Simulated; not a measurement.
# Minibands of CdI2/GeI2 superlattices, part 2 of 4

Aim: gap, minibands and decay constants of CdI2/GeI2 superlattices of several periods. The crystals are CdI2 1T layers and GeI2 1T layers, on a common net of side 4.25 Å (-0.7 % and +0.0 % against typed lattice constants near PBE's). Layer spacings come from each crystal relaxed along the normal on that net, and the joins take the mean spacing. The stacks are then relaxed. The first steps treat the bulk crystals alone.

PBE+D3(BJ) DFT, plane waves, PAW files (the session's first sound run).

So far, gap on path (eV): step 3 (band edges, strain -0.007, crystal CdI2 1T layers) 2.29.

## (4) Relaxing along the normal, strain 0, crystal GeI2 1T layers

This step: PBE+D3(BJ) DFT, plane waves, PAW files.

System of this step: GeI2. Symmetry: P-3m1, No. 164, trigonal system. Conventional cell: a = 4.250 Å, b = 4.250 Å, c = 6.840 Å, α = 90.00°, β = 90.00°, γ = 120.00°. Nearest to I lie 3 Ge at 3.04 Å. Nearest to Ge lie 6 I at 3.04 Å. Farther neighbours and most contacts between anions are not listed.

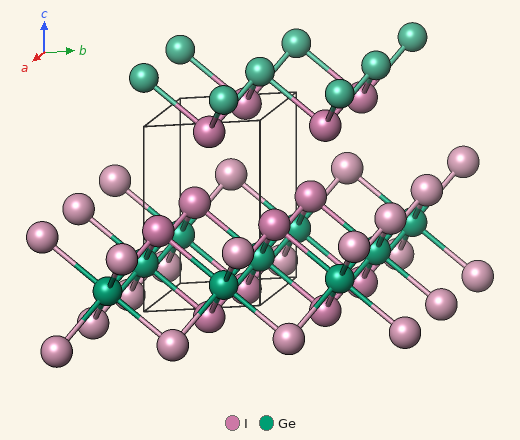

The cell of this step (iodine pink, germanium teal). 2×2×1 cells are drawn. Some periodic images of atoms are drawn too.

The crystal is held to the common net and relaxed along the normal.

input.yaml reads:

```yaml
crystal:
  lattice:
    - [4.25, 0.0, 0.0]
    - [-2.125, 3.6806079661, 0.0]
    - [0.0, 0.0, 6.84]
  atoms:
    - { symbol: I, position: [0.3333333333, 0.6666666667, 0.0] }
    - { symbol: Ge, position: [0.0, 0.0, 0.2631578947] }
    - { symbol: I, position: [0.6666666667, 0.3333333333, 0.5263157895] }
kpoints:
  mp_grid: { grid: [6, 6, 4] }
scf:
  occupations: { method: fixed }
  max_iter: 120
hamiltonian:
  xc: pbe
  dispersion: d3bj
output: {}
relax:
  f_tol: 0.01
  max_steps: 40
  cell: { fix: [a, b, angles] }
```

Command:

```console
$ dft run input.yaml --threads 4 --pin off --max-ram 10240MiB --backend cpu --events-out ev --progress --plain --runs-dir out
```

Numbers of over 12 decimals in the logs are rounded to 6 here.

The program printed:

```text
[...]
Crystal: 3 atoms, lattice volume = 106.995 Å³
Basis set: ecut = 420 eV, 2069 PW (Γ), exchange–correlation on 60×60×96 points (8 copies of the dense FFT grid, shifted against one another)
Bands: 29, of which v1, the nominal top of the filled ones, is band 24 counted from 1 (23 counted from 0)
Symmetry: 12 space group operations
[...]
k-points: 24 of 144
[...]
SCF iter   1: F=—  HF=-19322.685163 eV  |F-HF|=—  |Δ(HF+E_count)|=         —  Δρ=9.89e-4  dr2=1.30e-3  ethr=1.77e-3  ⟨swp⟩=5.2  Hψ=2577  notcnv=0  defer=63
[...]
SCF iter   6: F=-19322.684424 eV  HF=-19322.684424 eV  |F-HF|=1.73e-8  |Δ(HF+E_count)|=   2.12e-7  Δρ=5.50e-6  dr2=4.62e-8  ethr=2.08e-10  ⟨swp⟩=4.0  Hψ=3033  notcnv=0
SCF 1 converged in 6 iterations: F = -19322.684424 eV  dr2 = 4.62e-8
[...]
relax step   1: F+E_penalty+E_count = -19322.68442392 eV  Δ(F+E_penalty+E_count) = +0.000e0 eV  max|allowed force component| = 2.793e-1 eV/Å  Δτ_max = 0.0000 Å  P = -1.090 GPa  Ω = 106.995 Å³  fix = [a, b, alpha, beta, gamma]  reactions: a -1.029, b -1.029 GPa  (6 SCF iters, dr2 threshold 1.00e-7 eV, accepted)
Crystal: 3 atoms, lattice volume = 107.752 Å³
Basis set: ecut = 420 eV, 2093 PW (Γ), exchange–correlation on 60×60×96 points (8 copies of the dense FFT grid, shifted against one another)
[...]
SCF iter   6: F=-19322.694273 eV  HF=-19322.694273 eV  |F-HF|=2.70e-7  |Δ(HF+E_count)|=   2.44e-7  Δρ=1.43e-5  dr2=2.56e-7  ethr=6.25e-10  ⟨swp⟩=3.6  Hψ=2710  notcnv=0
SCF 2 converged in 6 iterations: F = -19322.694273 eV  dr2 = 2.56e-7
relax step   2: F+E_penalty+E_count = -19322.69427321 eV  Δ(F+E_penalty+E_count) = -9.849e-3 eV  max|allowed force component| = 1.661e-1 eV/Å  Δτ_max = 0.1023 Å  P = +0.107 GPa  Ω = 107.752 Å³  energy of the carried Pulay correction = -8.190e-5 eV  fix = [a, b, alpha, beta, gamma]  reactions: a -0.045, b -0.045 GPa  (6 SCF iters, dr2 threshold 3.00e-7 eV, accepted)
Crystal: 3 atoms, lattice volume = 106.924 Å³
[...]
SCF iter   6: F=-19322.701020 eV  HF=-19322.701020 eV  |F-HF|=4.39e-8  |Δ(HF+E_count)|=   9.26e-8  Δρ=6.69e-6  dr2=4.46e-8  ethr=6.25e-10  ⟨swp⟩=4.6  Hψ=2282  notcnv=0
SCF 3 converged in 6 iterations: F = -19322.701020 eV  dr2 = 4.46e-8
relax step   3: F+E_penalty+E_count = -19322.70101981 eV  Δ(F+E_penalty+E_count) = -6.747e-3 eV  max|allowed force component| = 5.742e-3 eV/Å  Δτ_max = 0.0455 Å  P = -0.329 GPa  Ω = 106.924 Å³  energy of the carried Pulay correction = +7.749e-6 eV  fix = [a, b, alpha, beta, gamma]  reactions: a -0.424, b -0.424 GPa  (6 SCF iters, dr2 threshold 3.00e-7 eV, accepted)
[...]
relax step   4: F+E_penalty+E_count = -19322.70123806 eV  Δ(F+E_penalty+E_count) = -2.183e-4 eV  max|allowed force component| = 4.896e-3 eV/Å  Δτ_max = 0.0039 Å  P = -0.291 GPa  Ω = 106.587 Å³  energy of the carried Pulay correction = +4.436e-5 eV  fix = [a, b, alpha, beta, gamma]  reactions: a -0.400, b -0.400 GPa  (5 SCF iters, dr2 threshold 4.83e-8 eV, accepted)
[...]
relax step   5: F+E_penalty+E_count = -19322.70130855 eV  Δ(F+E_penalty+E_count) = -7.048e-5 eV  max|allowed force component| = 5.233e-4 eV/Å  Δτ_max = 0.0013 Å  P = -0.253 GPa  Ω = 106.387 Å³  energy of the carried Pulay correction = +6.622e-5 eV  fix = [a, b, alpha, beta, gamma]  reactions: a -0.373, b -0.373 GPa  (5 SCF iters, dr2 threshold 1.33e-8 eV, accepted)
[...]
SCF iter   6: F=-19322.701241 eV  HF=-19322.701241 eV  |F-HF|=3.64e-12  |Δ(HF+E_count)|=  8.37e-11  Δρ=4.75e-8  dr2=4.53e-12  ethr=1.00e-12  ⟨swp⟩=6.5  Hψ=3030  notcnv=0
SCF 6 converged in 6 iterations: F = -19322.701241 eV  dr2 = 4.53e-12
relax step   6: F+E_penalty+E_count = -19322.70124063 eV  Δ(F+E_penalty+E_count) = +6.792e-5 eV  max|allowed force component| = 5.140e-4 eV/Å  Δτ_max = 0.0000 Å  P = -0.253 GPa  Ω = 106.387 Å³  fix = [a, b, alpha, beta, gamma]  reactions: a -0.373, b -0.373 GPa  stress off target by 1.33e-2 GPa on what of the cell is left free  SCF on the basis re-selected at this cell (its energy is not comparable with the rows above)  (6 SCF iters)
[...]
SCF converged after 6 iterations
Free energy (F): -19322.701241 eV
[...]
Internal energy: -19322.701241 eV  (E = F + TS)
E sigma→0 (E₀):  -19322.701241 eV
Fermi energy:    5.778888 eV
[...]
--- Forces (eV/Å), atoms counted from 1 ---
  atom   1  I     -0.00000000    -0.00000000    -0.00051400
  atom   2  Ge     0.00000000     0.00000000     0.00000000
  atom   3  I     -0.00000000     0.00000000     0.00051400
  max |Σ_I F_I| component: 4.63e-18 eV/Å
--- Stress (GPa, compression-positive) ---
       -0.372842       0.000000      -0.000000
        0.000000      -0.372842      -0.000000
       -0.000000      -0.000000      -0.013312
  P = ⅓ Tr σ = -0.2530 GPa (-2.530 kbar)
--- Relaxed structure (5 steps of the walk, 5 accepted, 1 SCFs on fresh bases) ---
[...]
cell:  # Å, volume = 106.3871 Å³
    - [4.250000, 0, 0]
    - [-2.125000, 3.680608, 0]
    - [0, 0, 6.801121]
  atoms:
    - { symbol: I, position: [0.333333, 0.666667, 0.00753598] }
    - { symbol: Ge, position: [0, 0, 0.263158] }
    - { symbol: I, position: [0.666667, 0.333333, 0.518780] }
```

Wall time 9.8 s (4 threads of Arm Neoverse N1, shared host); peak memory 0.44 GiB.

Step by step:

```
step  energy less that of the first step (eV)  largest force component (eV/Å)  pressure (GPa)  volume (Å³)
   1                                   0.0000                          0.2793           -1.09       107.00
   2                                  -0.0098                          0.1661            0.11       107.75
   3                                  -0.0166                          0.0057           -0.33       106.92
   4                                  -0.0168                          0.0049           -0.29       106.59
   5                                  -0.0169                          0.0005           -0.25       106.39
  6*                                  -0.0168                          0.0005           -0.25       106.39
```

Relaxation steps marked * repeat the geometry before them on a plane-wave basis chosen anew for their cell, so energy and pressure can jump there.

Forces are held to the 12 operations that the run works with; a distortion that breaks them can't arise in this run.

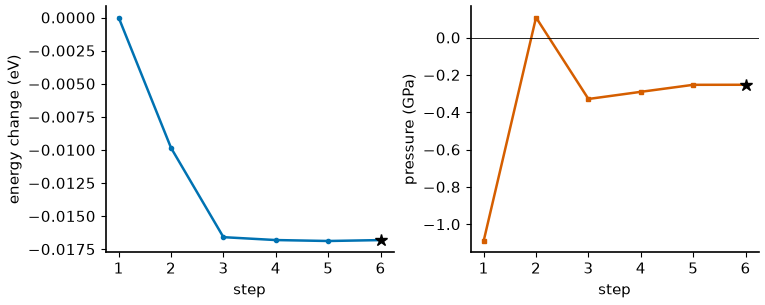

Energy and pressure along the relaxation. Stars mark steps on a basis chosen anew.

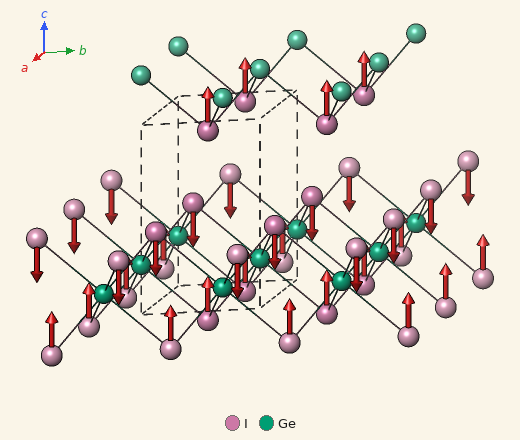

Displacements in the relaxation, exaggerated, measured against the changing cell; the longest in the cell stands for 0.05 Å. 2×2×1 cells are drawn. Some periodic images of atoms are drawn too.

```
conventional cell, symmetrised  before  after  change
                         a (Å)   4.250  4.250  +0.0 %
                         b (Å)   4.250  4.250  +0.0 %
                         c (Å)   6.840  6.801  -0.6 %
              volume (Å³/atom)   35.67  35.46  -0.6 %
```

The atoms that moved most (Å, as changes of fractional coordinates times the final cell):

```
atom     dx     dy      dz  length
  I3  0.000  0.000  -0.051   0.051
  I1  0.000  0.000   0.051   0.051
```

The relaxed structure:

```xyz
3
Lattice="4.2500 0.0000 0.0000 -2.1250 3.6806 0.0000 0.0000 0.0000 6.8011" Properties=species:S:1:pos:R:3 pbc="T T T"
I     0.0000    2.4537    0.0513
Ge    0.0000    0.0000    1.7898
I     2.1250    1.2269    3.5283
```

This step gave:

```
free energy  : -19322.7012 eV
Fermi energy : 5.779 eV
pressure     : -0.2530 GPa
```

The relaxation ends with a largest force component of 5.1e-4 eV/Å.

## (5) Band edges, strain 0, crystal GeI2 1T layers

This step: PBE DFT, plane waves, PAW files.

The band edges of the next crystal.

input.yaml reads:

```yaml
crystal:
  lattice:
    - [4.25, 0.0, 0.0]
    - [-2.125, 3.6806079661, 0.0]
    - [0.0, 0.0, 6.801120668]
  atoms:
    - { symbol: I, position: [0.3333333333, 0.6666666667, 0.0075359767] }
    - { symbol: Ge, position: [0.0, 0.0, 0.2631578947] }
    - { symbol: I, position: [0.6666666667, 0.3333333333, 0.5187798127] }
kpoints:
  mp_grid: { grid: [8, 8, 4] }
  band_path: { path: [VBM, CBM], npoints: 24 }
scf:
  occupations: { method: fixed }
  max_iter: 120
hamiltonian:
  xc: pbe
output:
  eigenvalues: true
checkpoint:
  write: GeI2.run
  compress: false
  write_wavefunctions: false
```

The program printed:

```text
[...]
Crystal: 3 atoms, lattice volume = 106.387 Å³
Basis set: ecut = 420 eV, 2069 PW (Γ)
Bands: 29, of which v1, the nominal top of the filled ones, is band 24 counted from 1 (23 counted from 0)
Symmetry: 12 space group operations
[...]
k-points: 35 of 256
[...]
SCF iter   1: F=—  HF=-19321.798992 eV  |F-HF|=—  |Δ(HF+E_count)|=         —  Δρ=9.17e-4  dr2=8.86e-4  ethr=1.77e-3  ⟨swp⟩=5.1  Hψ=3772  notcnv=0  defer=94
[...]
SCF iter   6: F=-19321.798244 eV  HF=-19321.798244 eV  |F-HF|=1.53e-8  |Δ(HF+E_count)|=   6.48e-7  Δρ=5.06e-6  dr2=4.04e-8  ethr=2.08e-10  ⟨swp⟩=10.1  Hψ=5375  notcnv=0
SCF 1 converged in 6 iterations: F = -19321.798244 eV  dr2 = 4.04e-8
[...]
SCF converged after 6 iterations
Free energy (F): -19321.798244 eV
[...]
Internal energy: -19321.798244 eV  (E = F + TS)
E sigma→0 (E₀):  -19321.798244 eV
Fermi energy:    5.751562 eV
[...]
--- Band table (eV; the first three rows and the last of 35) ---
  k-point 0: bands = [... 20 lower, 4.5902, 4.6962, 4.6962, 4.8448, 7.9398, 8.4644, 8.4644, 12.3904, ... 1 higher]
  k-point 1: bands = [... 20 lower, 4.5208, 4.7899, 4.7899, 5.4482, 7.8051, 8.3696, 8.3696, 12.4107, ... 1 higher]
  k-point 2: bands = [... 20 lower, 4.4833, 4.8525, 4.8525, 5.7516, 7.6689, 8.2779, 8.2779, 12.1508, ... 1 higher]
  k-point 34: bands = [... 20 lower, 2.6497, 4.6220, 4.6846, 5.5816, 8.7644, 8.8922, 9.3903, 12.4997, ... 1 higher]
```

The job ended after 11 s (4 threads; peak memory 0.42 GiB).

This step gave:

- free energy: -19321.7982 eV
- Fermi energy: 5.752 eV
- gap on the k-mesh: 1.917 eV
- gap on path: 1.890 eV, by band count; negative where bands overlap
- edge places on path: 0, 0.3729 1/A along the path

The electronic bands at the labelled points (eV, zero at the Fermi level (highest filled level under fixed occupations); # counts the bands kept):

```
point     #4     #5     #6    #7    #8    #9   #10   #11
  VBM  -1.75  -1.03  -0.82  0.03  2.31  2.83  3.16  5.94
  CBM  -1.27  -0.90  -0.90  0.00  1.92  2.53  2.53  6.40
```

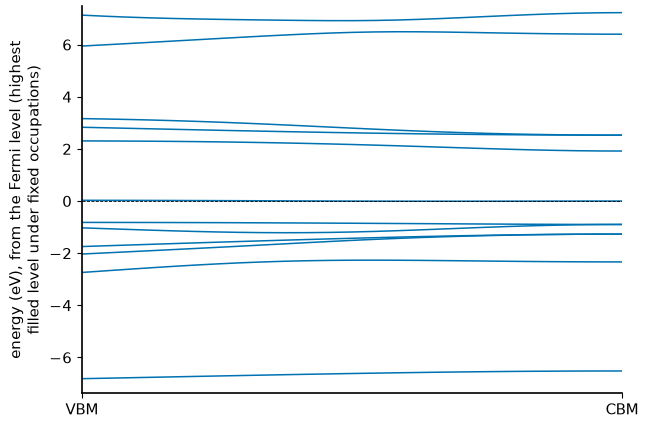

Electronic bands along the path.

The searched edges give 1.89 eV, under the 1.92 eV of the mesh, which misses an edge.

## (6) Relaxation, stack CdI2 3 / GeI2 12, atomic layers of each crystal 3×12

This step: PBE+D3(BJ) DFT, plane waves, PAW files.

System of this step: CdI2 (3) / GeI2 (12). The cell holds 15 atoms: 10 I, 1 Cd and 4 Ge. Cell: a = 4.250 Å, b = 4.250 Å, c = 34.025 Å, α = 90.0°, β = 90.0°, γ = 120.0°. Regions: 0: CdI2, 3 atoms (2 I and 1 Cd); 1: GeI2, 12 atoms (8 I and 4 Ge). The structure's axis is c.

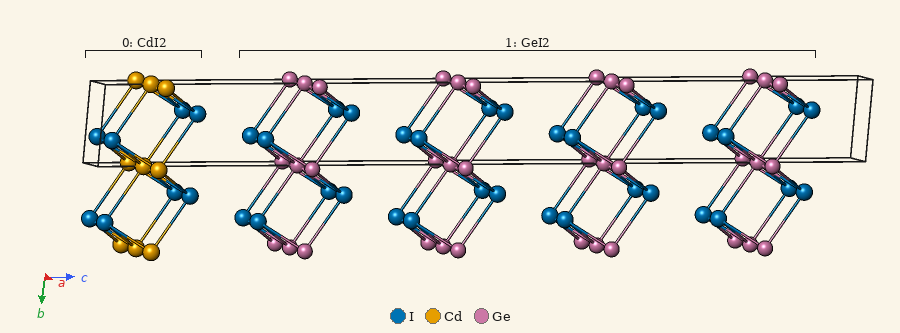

The cell of this step (iodine blue, cadmium orange, germanium pink). 2×2×1 cells are drawn. Some periodic images of atoms are drawn too.

The stack is relaxed at a fixed cell, since the spacings at the joins were only estimated. The total length stays as laid.

input.yaml reads:

```yaml
crystal:
  lattice:
    - [4.25, 0.0, 0.0]
    - [-2.125, 3.6806079661, 0.0]
    - [0.0, 0.0, 34.0247727073]
  atoms:
    - { symbol: I, position: [0.3333333333, 0.6666666667, 0.0] }
    - { symbol: Cd, position: [0.0, 0.0, 0.0507500413] }
    - { symbol: I, position: [0.6666666667, 0.3333333333, 0.1015000827] }
    - { symbol: I, position: [0.3333333333, 0.6666666667, 0.1998234793] }
    - { symbol: Ge, position: [0.0, 0.0, 0.2509190597] }
    - { symbol: I, position: [0.6666666667, 0.3333333333, 0.3020146401] }
    - { symbol: I, position: [0.3333333333, 0.6666666667, 0.3997108004] }
    - { symbol: Ge, position: [0.0, 0.0, 0.4508063808] }
    - { symbol: I, position: [0.6666666667, 0.3333333333, 0.5019019612] }
    - { symbol: I, position: [0.3333333333, 0.6666666667, 0.5995981215] }
    - { symbol: Ge, position: [0.0, 0.0, 0.6506937019] }
    - { symbol: I, position: [0.6666666667, 0.3333333333, 0.7017892823] }
    - { symbol: I, position: [0.3333333333, 0.6666666667, 0.7994854426] }
    - { symbol: Ge, position: [0.0, 0.0, 0.850581023] }
    - { symbol: I, position: [0.6666666667, 0.3333333333, 0.9016766034] }
kpoints:
  mp_grid: { grid: [8, 8, 2] }
scf:
  occupations: { method: fixed }
  max_iter: 120
hamiltonian:
  xc: pbe
  dispersion: d3bj
output:
  eigenvalues: false
  forces: true
relax:
  f_tol: 0.02
  max_steps: 40
```

The program printed:

```text
settings of this run that can trade accuracy for cost: output.eigenvalues: false. Do not mix this run's numbers with those of runs without the same settings; the input reference describes each key
[...]
Crystal: 15 atoms, lattice volume = 532.235 Å³
Basis set: ecut = 420 eV, 10379 PW (Γ), exchange–correlation on 60×60×480 points (8 copies of the dense FFT grid, shifted against one another)
Bands: 148, of which v1, the nominal top of the filled ones, is band 123 counted from 1 (122 counted from 0)
Symmetry: 12 space group operations
[...]
k-points: 20 of 128
[...]
SCF iter   1: F=—  HF=-100573.800207 eV  |F-HF|=—  |Δ(HF+E_count)|=         —  Δρ=7.44e-4  dr2=1.04e-2  ethr=1.77e-3  ⟨swp⟩=5.0  Hψ=8694  notcnv=0  defer=429
[...]
SCF iter   7: F=-100573.801817 eV  HF=-100573.801817 eV  |F-HF|=2.24e-7  |Δ(HF+E_count)|=   1.43e-6  Δρ=7.93e-6  dr2=1.01e-6  ethr=4.07e-9  ⟨swp⟩=3.0  Hψ=8990  notcnv=0
SCF 1 converged in 7 iterations: F = -100573.801817 eV  dr2 = 1.01e-6
[...]
relax step   1: F+E_penalty+E_count = -100573.80181719 eV  Δ(F+E_penalty+E_count) = +0.000e0 eV  max|allowed force component| = 4.964e-3 eV/Å  Δτ_max = 0.0000 Å  (7 SCF iters, dr2 threshold 1.00e-5 eV, accepted)
[...]
SCF iter   4: F=-100573.801818 eV  HF=-100573.801818 eV  |F-HF|=6.17e-9  |Δ(HF+E_count)|=   9.87e-8  Δρ=7.90e-7  dr2=7.65e-9  ethr=4.07e-11  ⟨swp⟩=4.0  Hψ=8347  notcnv=0
SCF 2 converged in 4 iterations: F = -100573.801818 eV  dr2 = 7.65e-9
relax step   2: F+E_penalty+E_count = -100573.80181780 eV  Δ(F+E_penalty+E_count) = -6.109e-7 eV  max|allowed force component| = 5.037e-3 eV/Å  Δτ_max = 0.0000 Å  (4 SCF iters, accepted)
SCF converged after 4 iterations
Free energy (F): -100573.801818 eV
[...]
Internal energy: -100573.801818 eV  (E = F + TS)
E sigma→0 (E₀):  -100573.801818 eV
Fermi energy:    5.949353 eV
[...]
--- Forces (eV/Å), atoms counted from 1 ---
  atom   1  I      0.00000000     0.00000000    -0.00356950
  atom   2  Cd    -0.00000000     0.00000000     0.00000000
  atom   3  I      0.00000000    -0.00000000     0.00356950
  atom   4  I      0.00000000    -0.00000000     0.00503650
  atom   5  Ge     0.00000000     0.00000000    -0.00356178
  atom   6  I      0.00000000     0.00000000    -0.00245944
  atom   7  I     -0.00000000    -0.00000000     0.00371379
  atom   8  Ge     0.00000000     0.00000000    -0.00010374
  atom   9  I      0.00000000     0.00000000    -0.00369140
  atom  10  I      0.00000000    -0.00000000     0.00369140
  atom  11  Ge     0.00000000    -0.00000000     0.00010374
  atom  12  I      0.00000000     0.00000000    -0.00371379
  atom  13  I     -0.00000000    -0.00000000     0.00245944
  atom  14  Ge    -0.00000000    -0.00000000     0.00356178
  atom  15  I      0.00000000     0.00000000    -0.00503650
  max |Σ_I F_I| component: 2.39e-18 eV/Å
--- Relaxed structure (2 steps of the walk, 2 accepted, 0 SCFs on fresh bases) ---
  F+E_penalty+E_count = -100573.80181780 eV   max|allowed force component| = 5.037e-3 eV/Å
  atoms:
    - { symbol: I, position: [0.333333, 0.666667, -3.333331296169935e-12] }
    - { symbol: Cd, position: [0.0, 0.0, 0.050750] }
    - { symbol: I, position: [0.666667, 0.333333, 0.101500] }
    - { symbol: I, position: [0.333333, 0.666667, 0.199823] }
    - { symbol: Ge, position: [0.0, 0.0, 0.250919] }
    - { symbol: I, position: [0.666667, 0.333333, 0.302015] }
    - { symbol: I, position: [0.333333, 0.666667, 0.399711] }
    - { symbol: Ge, position: [0.0, 0.0, 0.450806] }
    - { symbol: I, position: [0.666667, 0.333333, 0.501902] }
    - { symbol: I, position: [0.333333, 0.666667, 0.599598] }
    - { symbol: Ge, position: [0.0, 0.0, 0.650694] }
    - { symbol: I, position: [0.666667, 0.333333, 0.701789] }
    - { symbol: I, position: [0.333333, 0.666667, 0.799485] }
    - { symbol: Ge, position: [0.0, 0.0, 0.850581] }
    - { symbol: I, position: [0.666667, 0.333333, 0.901677] }
[...]
```

Run time: 61 s. Hardware: 4 threads; peak memory 2.4 GiB.

Hardly anything moved in the relaxation; the energy changed by under 0.2 meV an atom.

Numbers from this step:

```
free energy  : -100573.8018 eV
Fermi energy : 5.949 eV
```

The largest force component on a free atom ends at 0.0050 eV/Å.

(Part 2 of 4 ends here.)

[Logs are printed without paths, hosts, clocks, repeated set-up lines and the standing remarks that a program may print on its own settings, such as how far it seeks lower states.]

[Hosts, paths, dates, database ids (printed as entryN), source tags and the programs' standing remarks are cut or masked in the printed files.]
